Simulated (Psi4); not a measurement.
Run report: BH3S, geometry relaxation (part 1 of 2)

- system: BH3S
- method: TPSS/STO-3G, RKS, dispersion D4 (Psi4 1.11)

The geometry comes from this level: PBE0-D4/def2-TZVP.

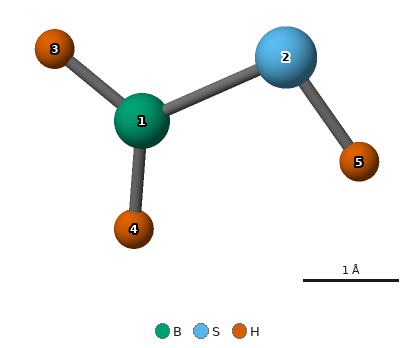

Figure 1. The structure as given in the input (ball-and-stick view, seen at a tilt; atoms are numbered from 1 in the order of the input). Bond lengths as drawn: B–H 1.19 Å, B–S 1.76 Å and H–S 1.34 Å.

Input (run_ase.py)
```python
import numpy as np
from ase.calculators.psi4 import Psi4
from ase.io import read
from ase.optimize import FIRE

atoms = read('bh3s.xyz')
calc = Psi4(atoms=atoms, method='tpss-d4', basis='STO-3G', memory='1600MB', num_threads=1, charge=0, multiplicity=1, label='psi4-calc')
atoms.calc = calc

opt = FIRE(atoms)
done = opt.run(fmax=0.05, steps=40)
print('converged:', done)
for s, p in zip(atoms.symbols, atoms.positions):
    print(f'{s:2s} {p[0]:12.6f} {p[1]:12.6f} {p[2]:12.6f}')
```

File bh3s.xyz
```
5
BH3S
B     -0.392100    -0.421000     0.088100
S      0.161700     1.236900    -0.154300
H     -1.562900    -0.556400     0.264200
H      0.367100    -1.337600     0.074200
H      1.476100     1.004400    -0.313600
```

Run as:
```bash
python run_ase.py
```

What the program printed
```
gradient() will perform analytic gradient computation.

   => Loading Basis Set <=

    Name: STO-3G
    Role: ORBITAL
    Keyword: BASIS

   => TPSS-D4(BJ,EEQ)ATM: Empirical Dispersion <=

        a1 =       0.428223
        a2 =       4.542571
       alp =      16.000000
        s6 =       1.000000
        s8 =       1.765964
        s9 =       1.000000
        ga =       3.000000
        gc =       2.000000
        wf =       6.000000

         ---------------------------------------------------------
                                   SCF
                              RKS Reference
                        1 Threads,   1525 MiB Core
         ---------------------------------------------------------

  ==> Geometry <==

    Molecular point group: c1
    Full point group: C1

    Geometry (in Angstrom), charge = 0, multiplicity = 1:

       Center              X                  Y                   Z               Mass
    ------------   -----------------  -----------------  -----------------  -----------------
         B           -0.403482511412    -1.148100215989     0.170643494395    11.009305360000
         S            0.130963292071     0.493469218127    -0.067449298623    31.972071174400
         H           -1.548241848758    -1.306730216055     0.345434778732     1.007825032230
         H            0.332746558413    -2.056693214003     0.159121905043     1.007825032230
         H            1.468410699358     0.250336334282    -0.228886374083     1.007825032230

  Running in c1 symmetry.

  Rotational constants: A =      4.37157  B =      0.52363  C =      0.46761 [cm^-1]
  Rotational constants: A = 131056.41044  B =  15697.90258  C =  14018.74140 [MHz]
  Nuclear repulsion =   43.425547471213484

  Charge       = 0
  Multiplicity = 1
  Electrons    = 24
  Nalpha       = 12
  Nbeta        = 12

  ==> Algorithm <==

  SCF Algorithm Type is DF.
  DIIS enabled.
  MOM disabled.
  Fractional occupation disabled.
  Guess Type is SAD.
  Energy threshold   = 1.00e-08
  Density threshold  = 1.00e-08
  Integral threshold = 1.00e-12

  ==> Primary Basis <==

  Basis Set: STO-3G
    Blend: STO-3G
    Number of shells: 11
    Number of basis functions: 17
    Number of Cartesian functions: 17
    Spherical Harmonics?: true
    Max angular momentum: 1

  ==> DFT Potential <==

   => LibXC <=

    Version 7.1.2

   => Composite Functional: TPSS-D4BJEEQATM <=

    TPSS Meta-GGA XC Functional

    Deriv               =              1
    GGA                 =           TRUE
    Meta                =           TRUE

    Exchange Hybrid     =          FALSE
    MP2 Hybrid          =          FALSE

   => Exchange Functionals <=

    1.0000   XC_MGGA_X_TPSS

   => Correlation Functionals <=

    1.0000   XC_MGGA_C_TPSS

   => LibXC Density Thresholds  <==

    XC_MGGA_C_TPSS:  1.00E-15
    XC_MGGA_X_TPSS:  1.00E-15

   => Molecular Quadrature <=

    Radial Scheme          =       TREUTLER
    Pruning Scheme         =           NONE
    Nuclear Scheme         =       TREUTLER

    Blocking Scheme        =         OCTREE
    BS radius alpha        =              1
    Pruning alpha          =              1
    Radial Points          =             75
    Spherical Points       =            302
    Total Points           =         106361
    Total Blocks           =            847
    Max Points             =            256
    Max Functions          =             17
    Weights Tolerance      =       1.00E-15

   => Loading Basis Set <=

    Name: (STO-3G AUX)
    Role: JKFIT
    Keyword: DF_BASIS_SCF

  ==> Integral Setup <==

  DFHelper Memory: AOs need 0.001 GiB; user supplied 1.010 GiB.
  SCF_SUBTYPE=INCORE selected. In-core MEM_DF algorithm will be used.
  Using in-core AOs.

  ==> MemDFJK: Density-Fitted J/K Matrices <==

    J tasked:                   Yes
    K tasked:                    No
    wK tasked:                   No
    Memory [MiB]:              1034
    Algorithm:                 Core
    Schwarz Cutoff:           1E-12
    Mask sparsity (%):       0.0000
    Fitting Condition:        1E-10

   => Auxiliary Basis Set <=

  Basis Set: (STO-3G AUX)
    Blend: DEF2-UNIVERSAL-JKFIT
    Number of shells: 81
    Number of basis functions: 257
    Number of Cartesian functions: 304
    Spherical Harmonics?: true
    Max angular momentum: 4

  Cached 100.0% of DFT collocation blocks in 0.108 [GiB].

  Minimum eigenvalue in the overlap matrix is 2.4310993528E-01.
  Reciprocal condition number of the overlap matrix is 1.1829897552E-01.
    Using symmetric orthogonalization.

  ==> Pre-Iterations <==

  SCF Guess: Superposition of Atomic Densities via on-the-fly atomic UHF (no occupation information).

   -------------------------
    Irrep   Nso     Nmo
   -------------------------
     A         17      17
   -------------------------
    Total      17      17
   -------------------------

  ==> Iterations <==

                           Total Energy        Delta E     RMS |[F,P]|

   @DF-RKS iter SAD:  -419.24723140183664   -4.19247e+02   0.00000e+00
   @DF-RKS iter   1:  -420.16347805975334   -9.16247e-01   6.61071e-03 DIIS/ADIIS
   @DF-RKS iter   2:  -420.16582152939162   -2.34347e-03   5.66041e-03 DIIS/ADIIS
   @DF-RKS iter   3:  -420.17336888159252   -7.54735e-03   3.02769e-03 DIIS/ADIIS
   @DF-RKS iter   4:  -420.17551103196212   -2.14215e-03   1.10910e-04 DIIS/ADIIS
   @DF-RKS iter   5:  -420.17551354558486   -2.51362e-06   4.95185e-05 DIIS
   @DF-RKS iter   6:  -420.17551433086379   -7.85279e-07   1.59235e-06 DIIS
   @DF-RKS iter   7:  -420.17551433159241   -7.28619e-10   7.03158e-08 DIIS
   @DF-RKS iter   8:  -420.17551433159355   -1.13687e-12   9.54236e-09 DIIS
  Energy and wave function converged.

  ==> Post-Iterations <==

   Electrons on quadrature grid:
      Ntotal   =   24.0000045908 ; deviation = 4.591e-06

    Orbital Energies [Eh]
    ---------------------

    Doubly Occupied:

       1A    -87.271502     2A     -7.449304     3A     -6.373794
       4A     -5.426704     5A     -5.417233     6A     -5.410225
       7A     -0.644121     8A     -0.406531     9A     -0.327460
      10A     -0.258126    11A     -0.209657    12A     -0.174627

    Virtual:

      13A      0.051964    14A      0.195363    15A      0.351287
      16A      0.509023    17A      0.561946

    Final Occupation by Irrep:
              A
    DOCC [    12 ]
    NA   [    12 ]
    NB   [    12 ]

  @DF-RKS Final Energy:  -420.17551433159355

   => Energetics <=

    Nuclear Repulsion Energy =             43.4255474712134841
    One-Electron Energy =                -667.2788329667639573
    Two-Electron Energy =                 234.7106134651569107
    DFT Exchange-Correlation Energy =     -31.0299846271850086
    Empirical Dispersion Energy =          -0.0028576740150048
    VV10 Nonlocal Energy =                  0.0000000000000000
    Total Energy =                       -420.1755143315935470

Computation Completed

Properties will be evaluated at   0.000000,   0.000000,   0.000000 [a0]

Properties computed using the SCF density matrix

 Multipole Moments:

 ------------------------------------------------------------------------------------
     Multipole            Electronic (a.u.)      Nuclear  (a.u.)        Total (a.u.)
 ------------------------------------------------------------------------------------

 L = 1.  Multiply by 2.5417464519 to convert [e a0] to [Debye]
 Dipole X            :         -0.1694745            0.6253397            0.4558652
 Dipole Y            :          2.1233744           -1.8105101            0.3128643
 Dipole Z            :         -0.1884503            0.0939175           -0.0945328
 Magnitude           :                                                    0.5609221

 ------------------------------------------------------------------------------------

	total time  =          3 seconds =       0.05 minutes

         ------------------------------------------------------------
                                   SCF GRAD
         ------------------------------------------------------------

  ==> Geometry <==

    Molecular point group: c1
    Full point group: C1

    Geometry (in Angstrom), charge = 0, multiplicity = 1:

       Center              X                  Y                   Z               Mass
    ------------   -----------------  -----------------  -----------------  -----------------
         B           -0.403482511412    -1.148100215989     0.170643494395    11.009305360000
         S            0.130963292071     0.493469218127    -0.067449298623    31.972071174400
         H           -1.548241848758    -1.306730216055     0.345434778732     1.007825032230
         H            0.332746558413    -2.056693214003     0.159121905043     1.007825032230
         H            1.468410699358     0.250336334282    -0.228886374083     1.007825032230

  Nuclear repulsion =   43.425547471213484

  ==> Basis Set <==

  Basis Set: STO-3G
    Blend: STO-3G
    Number of shells: 11
    Number of basis functions: 17
    Number of Cartesian functions: 17
    Spherical Harmonics?: true
    Max angular momentum: 1

  ==> DFJKGrad: Density-Fitted SCF Gradients <==

    Gradient:                    1
    J tasked:                  Yes
    K tasked:                   No
    wK tasked:                  No
    Integrals threads:           1
    Memory [MiB]:             1144
    Schwarz Cutoff:          1E-12
    Fitting Condition:       1E-10

   => Auxiliary Basis Set <=

  Basis Set: (STO-3G AUX)
    Blend: DEF2-UNIVERSAL-JKFIT
    Number of shells: 81
    Number of basis functions: 257
    Number of Cartesian functions: 304
    Spherical Harmonics?: true
    Max angular momentum: 4

  ==> DFT Potential <==

   => LibXC <=

    Version 7.1.2

   => Composite Functional: TPSS-D4BJEEQATM <=

    TPSS Meta-GGA XC Functional

    Deriv               =              1
    GGA                 =           TRUE
    Meta                =           TRUE

    Exchange Hybrid     =          FALSE
    MP2 Hybrid          =          FALSE

   => Exchange Functionals <=

    1.0000   XC_MGGA_X_TPSS

   => Correlation Functionals <=

    1.0000   XC_MGGA_C_TPSS

   => LibXC Density Thresholds  <==

    XC_MGGA_C_TPSS:  1.00E-15
    XC_MGGA_X_TPSS:  1.00E-15

   => Molecular Quadrature <=

    Radial Scheme          =       TREUTLER
    Pruning Scheme         =           NONE
    Nuclear Scheme         =       TREUTLER

    Blocking Scheme        =         OCTREE
    BS radius alpha        =              1
    Pruning alpha          =              1
    Radial Points          =             75
    Spherical Points       =            302
    Total Points           =         106361
    Total Blocks           =            847
    Max Points             =            256
    Max Functions          =             17
    Weights Tolerance      =       1.00E-15

  -Total Gradient:
     Atom            X                  Y                   Z
    ------   -----------------  -----------------  -----------------
       1        0.000004903542    -0.000567330286     0.000055991596
       2       -0.000154388572    -0.000385222702     0.000059865001
       3        0.000429555656     0.000582230985    -0.000117769748
       4       -0.000421103677    -0.000509541836     0.000109315670
       5        0.000227583437     0.000747957571    -0.000106251770

	total time  =          1 seconds =       0.02 minutes
```

Standard output
```
Step     Time          Energy          fmax
FIRE:    0 20:16:04   -11433.523886        1.087039
FIRE:    1 20:16:08   -11433.543860        0.508552
FIRE:    2 20:16:13   -11433.551451        0.441941
FIRE:    3 20:16:16   -11433.552574        0.381585
FIRE:    4 20:16:20   -11433.554243        0.270122
FIRE:    5 20:16:24   -11433.555629        0.135325
FIRE:    6 20:16:27   -11433.556178        0.128411
FIRE:    7 20:16:31   -11433.556212        0.124878
FIRE:    8 20:16:35   -11433.556278        0.117995
FIRE:    9 20:16:39   -11433.556369        0.108138
FIRE:   10 20:16:42   -11433.556480        0.099451
FIRE:   11 20:16:46   -11433.556603        0.097620
FIRE:   12 20:16:50   -11433.556731        0.095080
FIRE:   13 20:16:54   -11433.556860        0.091651
FIRE:   14 20:16:58   -11433.557003        0.086654
FIRE:   15 20:17:01   -11433.557158        0.079618
FIRE:   16 20:17:05   -11433.557329        0.077567
FIRE:   17 20:17:09   -11433.557520        0.075138
FIRE:   18 20:17:12   -11433.557726        0.067577
FIRE:   19 20:17:16   -11433.557934        0.054423
FIRE:   20 20:17:20   -11433.558118        0.040572
converged: True
B     -0.389734    -0.409068     0.086589
S      0.144711     1.232502    -0.151504
H     -1.534494    -0.567698     0.261380
H      0.346495    -1.317661     0.075067
H      1.482159     0.989369    -0.312941
```

Cost: the Psi4 run behind this (5 atoms in its input) took 83 s on one thread of AMD EPYC 7B13 (Zen 3). The host was shared with other jobs, which can slow a run.
